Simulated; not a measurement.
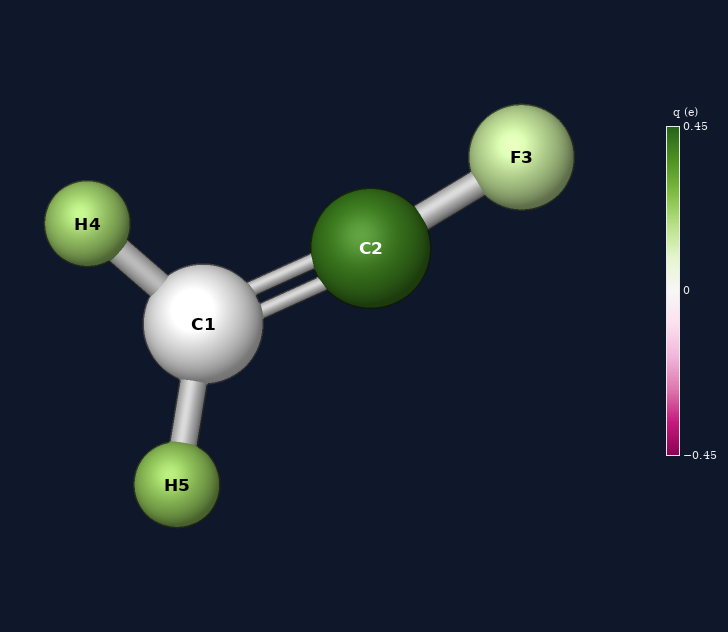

Atoms are coloured by their Mulliken charges. Charge +1, singlet. Geometry: a frame of the PBE0-D4/def2-SVP trajectory. Level of theory: RKS PBE-D4/def2-TZVPP.

Which atom carries the highest charge (most positive or least negative)?

Answer. C2 (0.40 e).

And the lowest?

Answer. C1 (0.00 e).

List the Mulliken charges.

```
atom  value (e)
  C1       0.00
  C2       0.40
  F3       0.15
  H4       0.21
  H5       0.23
```

Mulliken values depend strongly on the basis set and can even reverse the polarity of a bond.

Run time: the run behind this (5 atoms in its input) took 0.95 s of wall time on 2 threads of Arm Neoverse V1. The host was shared, so the time is rough. The program was a development build.
